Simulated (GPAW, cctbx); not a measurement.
# Structure factors of SnSe₂ by PBE, LDA, revPBE and r²SCAN

SnSe₂ (space group P3̄m1, No. 164), with a = 3.897 Å and c = 6.864 Å. The same cell was run with PBE, LDA, revPBE and r²SCAN in GPAW, and the bars show how far three structure factors of the conventional cell lie from those by PBE. The cell and the atoms were relaxed with PBE first. Core electrons are frozen as in free atoms, for r²SCAN as in those by PBE.

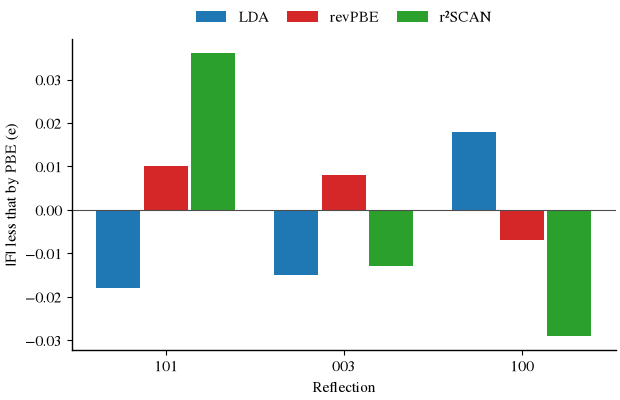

| functional | F(101) (e) | F(003) (e) | F(100) (e) |
| --- | --- | --- | --- |
| PBE | 10.453 | 19.522 | 13.997 |
| LDA | 10.435 | 19.507 | 14.015 |
| revPBE | 10.463 | 19.530 | 13.990 |
| r²SCAN | 10.489 | 19.509 | 13.968 |

The largest difference is 0.036 e, by r²SCAN on 101. For comparison, bonding itself changes |F| of 101 by 0.278 e with PBE, so the choice of functional is a small correction to it.

Values given without a source come from calculations.

Run times and hardware (SnSe2), on shared hosts:

| program | run | level | atoms | k-mesh | cutoff | hardware | wall time |
| --- | --- | --- | --- | --- | --- | --- | --- |
| GPAW | SCF and density | PBE | 3 | 6×6×3 | 450 eV | 4 MPI ranks of Arm Neoverse V2 | 5.3 s |
| GPAW | SCF and density | LDA | 3 | 6×6×3 | 450 eV | 4 MPI ranks of Arm Neoverse V2 | 5.1 s |
| GPAW | SCF and density | revPBE | 3 | 6×6×3 | 450 eV | 4 MPI ranks of Arm Neoverse V2 | 5.3 s |
| GPAW | SCF and density | r2SCAN | 3 | 6×6×3 | 450 eV | 4 MPI ranks of Arm Neoverse V2 | 11 s |
| cctbx | structure factors | – | – | – | – | 1 thread of Arm Neoverse V2 | 0.24 s |

Each time is that of one step. Some steps read the files of earlier runs, which need not all be listed here.
